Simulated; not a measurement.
```sh
dft run in.yaml --threads 2 --pin off --events-out ev --progress --plain --max-ram 4352MiB
```

```yaml
crystal:
  periodic: [false, false, false]
  atoms:
    - {symbol: Si, position_ang: [-0.825058, 0.960717, -0.928422]}
    - {symbol: C, position_ang: [0.134055, 0.297942, 0.340263]}
    - {symbol: S, position_ang: [0.535872, -1.368869, 0.291574]}
    - {symbol: H, position_ang: [-1.280673, 0.091951, -2.026340]}
    - {symbol: H, position_ang: [-1.180600, 2.386746, -0.904707]}
    - {symbol: H, position_ang: [0.503210, 0.878481, 1.177942]}
    - {symbol: H, position_ang: [1.873744, -1.411747, 0.518077]}
    - {symbol: H, position_ang: [0.239449, -1.835221, 1.531614]}
basis:
  gaussian: {orbitals: def2-TZVPP}
total_charge: 1
hamiltonian: {xc: pbe0, dispersion: d4}
output: {orbitals: {seedname: orbitals}}
```

What structure does this define?

Formula CH₅SSi⁺. This geometry has Cs symmetry. Coordination: 1 Si trigonal planar; 1 C trigonal planar; 1 S trigonal pyramidal.

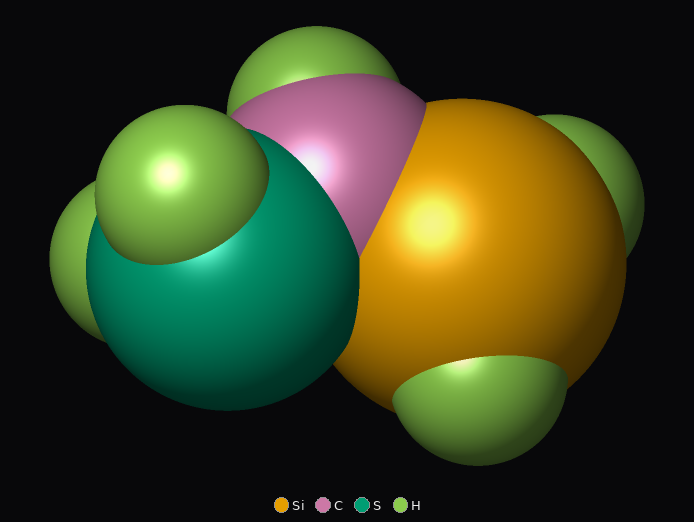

The PBE0-D4/def2-TZVPP run behind this (8 atoms in its input) took 2.9 s of wall time on 2 threads of Arm Neoverse V1. The host was shared, and the program was a development build.
